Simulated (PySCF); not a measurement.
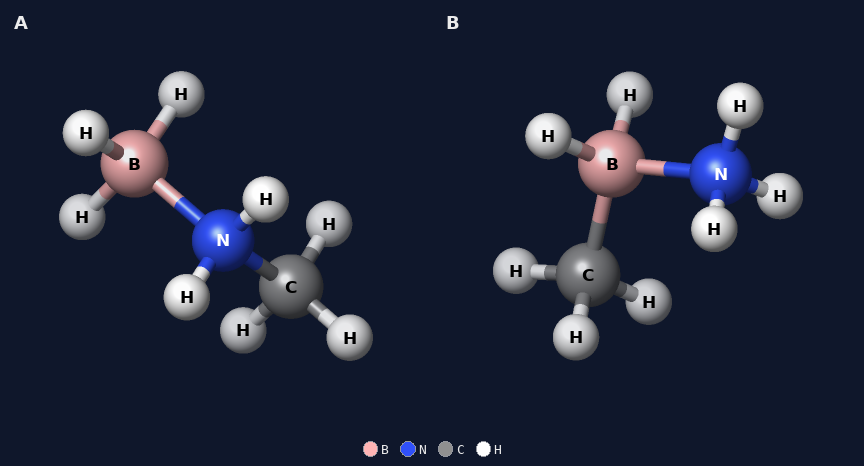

2 stationary structures of one formula. Geometries: PBE0-D3(BJ)/def2-SVP. Electronic energies: PBE0-D3(BJ)/def2-SVP (PySCF 2.14.0), without zero-point energy. No frequency run is at hand to confirm each as a minimum.

### How are they related?

They are constitutional isomers of CH8BN: A `[BH3-][NH2+]C`, B `C[BH2-][NH3+]`.

### Rank them by energy, lowest first.

B is lowest; A lies 0.482 eV above it.

Timing: of two timed runs behind this (PBE0-D3(BJ)/def2-SVP geometry optimisation), the shorter took 8 s of wall time and the longer 8.6 s, on one thread of Arm Neoverse V2. Shared hosts.
